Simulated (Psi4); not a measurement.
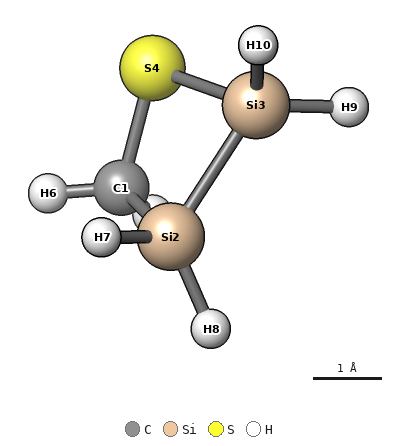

The structure (ball-and-stick view, seen at a tilt; atoms are numbered from 1 in the order of the input).

# CH$_{6}$SSi$_{2}$: single-point calculation

System: CH$_{6}$SSi$_{2}$, SMILES C1[SiH2][SiH2]S1.
Method: r2SCAN/def2-SVPD, RKS (Psi4 1.11).

The geometry comes from this level: PBE0-D4/def2-TZVP.

### Input file (run.py)
```python
import psi4

psi4.set_memory(1600000000)
psi4.set_num_threads(1)
psi4.core.set_output_file('run.log', False)

molecule = psi4.geometry("""
0 1
C     -0.576700     1.262100     0.093300
Si    -0.831300    -0.520100    -0.510300
Si     1.324300    -0.855300     0.279600
S      0.830500     1.008300     1.253900
H     -0.282700     1.951300    -0.699500
H     -1.419600     1.691400     0.636400
H     -1.839900    -1.212000     0.336100
H     -1.218800    -0.677200    -1.940600
H      2.458200    -0.749700    -0.680600
H      1.639000    -1.950200     1.234600
symmetry c1
""")

psi4.set_options({
    'basis': 'def2-SVPD',
    'scf_type': 'df',
    'guess': 'gwh',
})

energy_value, wavefunction = psi4.energy("r2scan", molecule=molecule, return_wfn=True)
print(f'total energy {energy_value:.8f} hartree = {energy_value * 27.211386:.5f} eV')
for k, v in sorted(psi4.core.scalar_variables().items()):
    print(f'{k:45s} {v:18.10f}')
```

Hardware: 1 thread of Intel Xeon (Granite Rapids), 12 GiB of memory available, shared host.

Run as:
```bash
python run.py
```

### Log
```
=> Loading Basis Set <=

    Name: DEF2-SVPD
    Role: ORBITAL
    Keyword: BASIS

         ---------------------------------------------------------
                                   SCF
                              RKS Reference
                        1 Threads,   1525 MiB Core
         ---------------------------------------------------------

  ==> Geometry <==

    Molecular point group: c1
    Full point group: C1

    Geometry (in Angstrom), charge = 0, multiplicity = 1:

       Center              X                  Y                   Z               Mass
    ------------   -----------------  -----------------  -----------------  -----------------
         C           -0.885798302840     1.187086756836    -0.224071679468    12.000000000000
         SI          -1.140398302840    -0.595113243164    -0.827671679468    27.976926534650
         SI           1.015201697160    -0.930313243164    -0.037771679468    27.976926534650
         S            0.521401697160     0.933286756836     0.936528320532    31.972071174400
         H           -0.591798302840     1.876286756836    -1.016871679468     1.007825032230
         H           -1.728698302840     1.616386756836     0.319028320532     1.007825032230
         H           -2.148998302840    -1.287013243164     0.018728320532     1.007825032230
         H           -1.527898302840    -0.752213243164    -2.257971679468     1.007825032230
         H            2.149101697160    -0.824713243164    -0.997971679468     1.007825032230
         H            1.329901697160    -2.025213243164     0.917228320532     1.007825032230

  Running in c1 symmetry.

  Rotational constants: A =      0.14851  B =      0.11672  C =      0.07067 [cm^-1]
  Rotational constants: A =   4452.21294  B =   3499.31833  C =   2118.57967 [MHz]
  Nuclear repulsion =  275.321436739365993

  Charge       = 0
  Multiplicity = 1
  Electrons    = 56
  Nalpha       = 28
  Nbeta        = 28

  ==> Algorithm <==

  SCF Algorithm Type is DF.
  DIIS enabled.
  MOM disabled.
  Fractional occupation disabled.
  Guess Type is GWH.
  Energy threshold   = 1.00e-06
  Density threshold  = 1.00e-06
  Integral threshold = 1.00e-12

  ==> Primary Basis <==

  Basis Set: DEF2-SVPD
    Blend: DEF2-SVPD
    Number of shells: 63
    Number of basis functions: 143
    Number of Cartesian functions: 151
    Spherical Harmonics?: true
    Max angular momentum: 2

  ==> DFT Potential <==

   => LibXC <=

    Version 7.1.2

   => Composite Functional: R2SCAN <=

    r2SCAN Meta-GGA XC Functional  (0.1021/acs.jpclett.0c02405)

    Deriv               =              1
    GGA                 =           TRUE
    Meta                =           TRUE

    Exchange Hybrid     =          FALSE
    MP2 Hybrid          =          FALSE

   => Exchange Functionals <=

    1.0000   XC_MGGA_X_R2SCAN

   => Correlation Functionals <=

    1.0000   XC_MGGA_C_R2SCAN

   => LibXC Density Thresholds  <==

    XC_MGGA_C_R2SCAN:  1.00E-15
    XC_MGGA_X_R2SCAN:  1.00E-11

   => Molecular Quadrature <=

    Radial Scheme          =       TREUTLER
    Pruning Scheme         =           NONE
    Nuclear Scheme         =       TREUTLER

    Blocking Scheme        =         OCTREE
    BS radius alpha        =              1
    Pruning alpha          =              1
    Radial Points          =             75
    Spherical Points       =            302
    Total Points           =         215708
    Total Blocks           =           1634
    Max Points             =            256
    Max Functions          =            141
    Weights Tolerance      =       1.00E-15

   => Loading Basis Set <=

    Name: (DEF2-SVPD AUX)
    Role: JKFIT
    Keyword: DF_BASIS_SCF

  ==> Integral Setup <==

  DFHelper Memory: AOs need 0.092 GiB; user supplied 0.092 GiB.
  SCF_SUBTYPE=INCORE selected. In-core MEM_DF algorithm will be used.
  Using in-core AOs.

  ==> MemDFJK: Density-Fitted J/K Matrices <==

    J tasked:                   Yes
    K tasked:                    No
    wK tasked:                   No
    Memory [MiB]:                94
    Algorithm:                 Core
    Schwarz Cutoff:           1E-12
    Mask sparsity (%):       0.9096
    Fitting Condition:        1E-10

   => Auxiliary Basis Set <=

  Basis Set: (DEF2-SVPD AUX)
    Blend: DEF2-UNIVERSAL-JKFIT
    Number of shells: 175
    Number of basis functions: 567
    Number of Cartesian functions: 674
    Spherical Harmonics?: true
    Max angular momentum: 4

  Cached 50.0% of DFT collocation blocks in 0.923 [GiB].

  Minimum eigenvalue in the overlap matrix is 2.5985648121E-04.
  Reciprocal condition number of the overlap matrix is 2.7270735262E-05.
    Using symmetric orthogonalization.

  ==> Pre-Iterations <==

  SCF Guess: Generalized Wolfsberg-Helmholtz applied to core Hamiltonian.

   -------------------------------------------------------
    Irrep   Nso     Nmo     Nalpha   Nbeta   Ndocc  Nsocc
   -------------------------------------------------------
     A        143     143      28      28      28       0
   -------------------------------------------------------
    Total     143     143      28      28      28       0
   -------------------------------------------------------

  ==> Iterations <==

                           Total Energy        Delta E     RMS |[F,P]|

   @DF-RKS iter   1: -1008.69023860274126   -1.00869e+03   5.71003e-02 DIIS/ADIIS
   @DF-RKS iter   2: -1006.98547873739722    1.70476e+00   2.14788e-02 DIIS/ADIIS
   @DF-RKS iter   3:  -990.50362544837617    1.64819e+01   3.93916e-02 DIIS/ADIIS
   @DF-RKS iter   4: -1012.08612223837633   -2.15825e+01   1.30283e-02 DIIS/ADIIS
   @DF-RKS iter   5: -1015.51464792612683   -3.42853e+00   1.12575e-02 DIIS/ADIIS
   @DF-RKS iter   6: -1018.04790559060177   -2.53326e+00   5.08681e-03 DIIS/ADIIS
   @DF-RKS iter   7: -1018.35871535304989   -3.10810e-01   2.54134e-03 DIIS/ADIIS
   @DF-RKS iter   8: -1018.44212021595297   -8.34049e-02   1.31475e-03 DIIS/ADIIS
   @DF-RKS iter   9: -1018.46087079339588   -1.87506e-02   5.89308e-04 DIIS/ADIIS
   @DF-RKS iter  10: -1018.46596949062769   -5.09870e-03   1.77058e-04 DIIS/ADIIS
   @DF-RKS iter  11: -1018.46638513718847   -4.15647e-04   7.38947e-05 DIIS
   @DF-RKS iter  12: -1018.46646255060409   -7.74134e-05   1.74446e-05 DIIS
   @DF-RKS iter  13: -1018.46646739104290   -4.84044e-06   4.32958e-06 DIIS
   @DF-RKS iter  14: -1018.46646766223421   -2.71191e-07   1.12020e-06 DIIS
   @DF-RKS iter  15: -1018.46646768204505   -1.98108e-08   1.74344e-07 DIIS
  Energy and wave function converged.

  ==> Post-Iterations <==

   Electrons on quadrature grid:
      Ntotal   =   55.9999827472 ; deviation = -1.725e-05

    Orbital Energies [Eh]
    ---------------------

    Doubly Occupied:

       1A    -88.526198     2A    -65.837929     3A    -65.830883
       4A    -10.079523     5A     -7.856382     6A     -5.807488
       7A     -5.803683     8A     -5.798355     9A     -5.225840
      10A     -5.218654    11A     -3.572438    12A     -3.569485
      13A     -3.569206    14A     -3.563664    15A     -3.563098
      16A     -3.562810    17A     -0.749170    18A     -0.600990
      19A     -0.523236    20A     -0.455977    21A     -0.414971
      22A     -0.382860    23A     -0.346121    24A     -0.336129
      25A     -0.319416    26A     -0.278896    27A     -0.255643
      28A     -0.220050

    Virtual:

      29A     -0.041212    30A     -0.035144    31A     -0.018501
      32A      0.011238    33A      0.033959    34A      0.047656
      35A      0.058067    36A      0.062936    37A      0.074328
      38A      0.079094    39A      0.082413    40A      0.091744
      41A      0.095486    42A      0.104741    43A      0.117111
      44A      0.124128    45A      0.150512    46A      0.160720
      47A      0.174214    48A      0.178821    49A      0.188672
      50A      0.205448    51A      0.217025    52A      0.224820
      53A      0.240773    54A      0.247768    55A      0.254915
      56A      0.261008    57A      0.273537    58A      0.286088
      59A      0.301041    60A      0.305985    61A      0.312264
      62A      0.321582    63A      0.327223    64A      0.338831
      65A      0.347617    66A      0.361404    67A      0.367127
      68A      0.371564    69A      0.383675    70A      0.388612
      71A      0.394568    72A      0.407012    73A      0.417859
      74A      0.426188    75A      0.436910    76A      0.451246
      77A      0.455712    78A      0.474282    79A      0.479707
      80A      0.492521    81A      0.497093    82A      0.517669
      83A      0.523334    84A      0.565391    85A      0.581901
      86A      0.600098    87A      0.632303    88A      0.642884
      89A      0.666514    90A      0.685632    91A      0.699630
      92A      0.730092    93A      0.735716    94A      0.742260
      95A      0.771805    96A      0.786052    97A      0.802087
      98A      0.810289    99A      0.840735   100A      0.844266
     101A      0.864839   102A      0.884338   103A      0.885678
     104A      0.901911   105A      0.925695   106A      0.944324
     107A      0.973204   108A      0.988105   109A      1.018076
     110A      1.028373   111A      1.076775   112A      1.098670
     113A      1.124075   114A      1.140584   115A      1.163500
     116A      1.180082   117A      1.221320   118A      1.294414
     119A      1.373299   120A      1.433176   121A      1.630152
     122A      1.680901   123A      1.722012   124A      1.748814
     125A      1.772679   126A      1.782390   127A      1.804089
     128A      1.820179   129A      1.879583   130A      1.914285
     131A      1.930598   132A      1.996391   133A      2.009879
     134A      2.114750   135A      2.140189   136A      2.159091
     137A      2.259782   138A      2.307907   139A      2.309542
     140A      2.332810   141A      2.504908   142A      2.960649
     143A      3.122535

    Final Occupation by Irrep:
              A
    DOCC [    28 ]
    NA   [    28 ]
    NB   [    28 ]

  @DF-RKS Final Energy: -1018.46646768204505

   => Energetics <=

    Nuclear Repulsion Energy =            275.3214367393659927
    One-Electron Energy =               -1955.1801933150429704
    Two-Electron Energy =                 736.4650361634265892
    DFT Exchange-Correlation Energy =     -75.0727472697946467
    Empirical Dispersion Energy =           0.0000000000000000
    VV10 Nonlocal Energy =                  0.0000000000000000
    Total Energy =                      -1018.4664676820450495

Computation Completed

Properties will be evaluated at   0.000000,   0.000000,   0.000000 [a0]

Properties computed using the SCF density matrix

 Multipole Moments:

 ------------------------------------------------------------------------------------
     Multipole            Electronic (a.u.)      Nuclear  (a.u.)        Total (a.u.)
 ------------------------------------------------------------------------------------

 L = 1.  Multiply by 2.5417464519 to convert [e a0] to [Debye]
 Dipole X            :          2.0176676           -2.3498838           -0.3322162
 Dipole Y            :          1.1755589           -1.3177847           -0.1422258
 Dipole Z            :          2.3513769           -2.8232774           -0.4719005
 Magnitude           :                                                    0.5943785

 ------------------------------------------------------------------------------------

	total time  =         22 seconds =       0.37 minutes
```

### Standard output
```
total energy -1018.46646768 hartree = -27713.88418 eV
CURRENT ENERGY                                  -1018.4664676820
CURRENT REFERENCE ENERGY                        -1018.4664676820
DD SOLVATION ENERGY                                 0.0000000000
DFT FUNCTIONAL TOTAL ENERGY                     -1018.4664676820
DFT TOTAL ENERGY                                -1018.4664676820
DFT VV10 ENERGY                                     0.0000000000
DFT XC ENERGY                                     -75.0727472698
GRID ELECTRONS ALPHA                               27.9999913736
GRID ELECTRONS BETA                                27.9999913736
GRID ELECTRONS TOTAL                               55.9999827472
NUCLEAR REPULSION ENERGY                          275.3214367394
ONE-ELECTRON ENERGY                             -1955.1801933150
PCM POLARIZATION ENERGY                             0.0000000000
PE ENERGY                                           0.0000000000
SCF ITERATION ENERGY                            -1018.4664676820
SCF ITERATIONS                                     15.0000000000
SCF TOTAL ENERGY                                -1018.4664676820
TWO-ELECTRON ENERGY                               736.4650361634
XC GRID RADIAL POINTS                              75.0000000000
XC GRID SPHERICAL POINTS                          302.0000000000
XC GRID TOTAL POINTS                           215708.0000000000
```

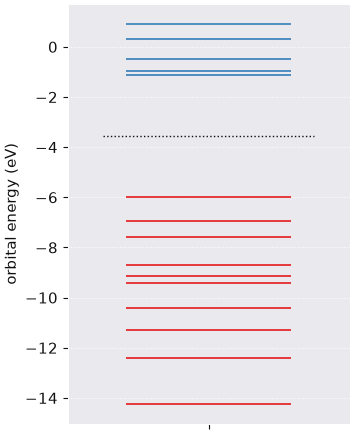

Orbital energies near the frontier; the dotted line parts filled from empty levels, and levels within 0.02 eV of each other stand side by side. Highest filled −5.99 eV, lowest empty −1.12 eV, 4.87 eV apart.

### Results in brief

| quantity | value |
| --- | --- |
| outcome | converged |
| total energy | −1018.466468 hartree |
| basis functions | 143 |
| HOMO | −5.99 eV |
| LUMO | −1.12 eV |
| dipole moment | 1.51 D |
| wall time | 24 s |
| peak memory | 1.2 GiB |
